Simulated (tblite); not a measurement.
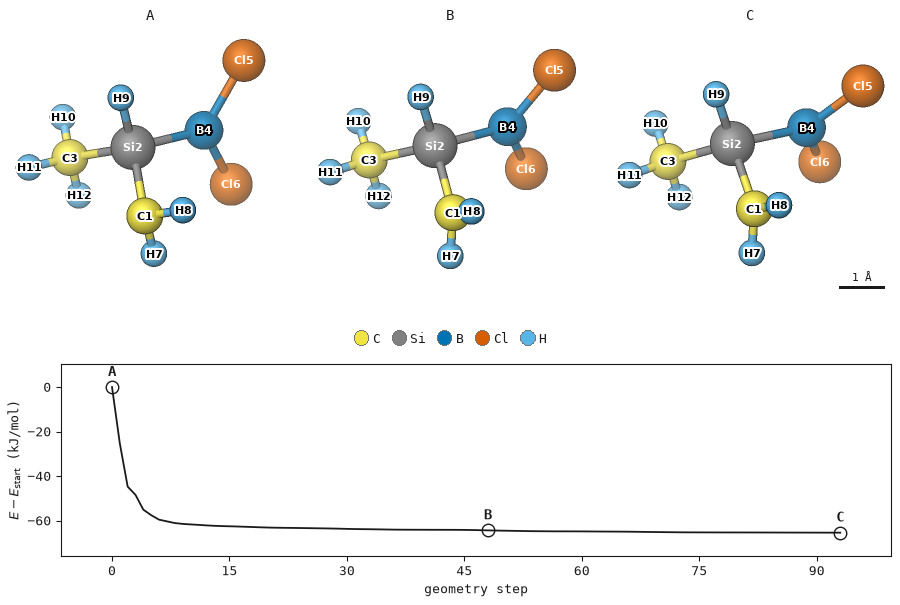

Frames of a relaxation of C2H6BCl2Si (multiplicity 2), marked on the history of the run. Style: ball-and-stick. Shown from a free direction.

Theory: GFN2-xTB geometry optimisation, gas phase in tblite 0.8.0. 

Describe the path.

The largest move after the best rigid fit is that of Cl5, 0.79 Å. Largest moves by element: Cl 0.79 Å, C 0.28 Å, H 0.23 Å, B 0.12 Å, Si 0.10 Å. Among the contacts that change: B4–Cl6 1.849 → 1.719 Å, B4–Cl5 1.837 → 1.719 Å, Si2–B4 1.943 → 2.014 Å, Si2–C3 1.866 → 1.905 Å. Among the angles between lasting bonds that change: Si2–C1–H7 110.2° → 122.3°, C1–Si2–B4 109.0° → 101.3°, H7–C1–H8 109.1° → 114.3°. Among other motions, groups turn about Si2–B4 by about 30°. Over 93 geometry steps the energy falls by 65.4 kJ/mol. The run took 1.1 s on 1 thread of Intel(R) Xeon(R) Platinum 8259CL CPU @ 2.50GHz, on a shared host. From step 0 to 48: Cl6 moves most (0.44 Å), energy −64.4 kJ/mol. From step 48 to 93: Cl5 moves most (0.48 Å), energy −1.03 kJ/mol.
